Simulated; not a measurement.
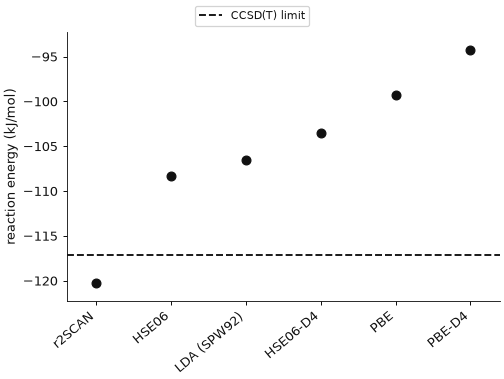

Electronic reaction energy of Si₂H₃OCl₂F (O[SiH2][Si](F)(Cl)Cl) + H₂O (O) → SiHOCl₂F (O[Si](F)(Cl)Cl) + SiH₄O (O[SiH3]) (SMILES in brackets) at several levels (functionals in def2-TZVPP unless a basis is named), isolated molecules at PBE0-D4 triple-zeta geometries, minima by their frequencies, no zero-point or thermal terms. The line is frozen-core CCSD(T) at the basis limit (MP2 extrapolated from triple and quadruple zeta, plus CCSD(T) less MP2 in a smaller set). No dispersion term is added to r2SCAN, HSE06 and PBE. The limit lies 5.3 kJ/mol from CCSD(T)/def2-TZVPP, so the line itself is uncertain by a part of that.

### What do zero-point energy and temperature add?

Zero-point change −1.0 kJ/mol; at 298.15 K and 1 bar the CCSD(T) limit plus thermal terms gives an enthalpy of reaction of −122.8 and a free energy of −123.1 kJ/mol (harmonic PBE0-D4 modes, ideal gas).

### What range do the values span, the line included?

From −120.2 kJ/mol (r2SCAN) to −94.3 kJ/mol (PBE-D4).

Caveats: one conformer of each flexible molecule.
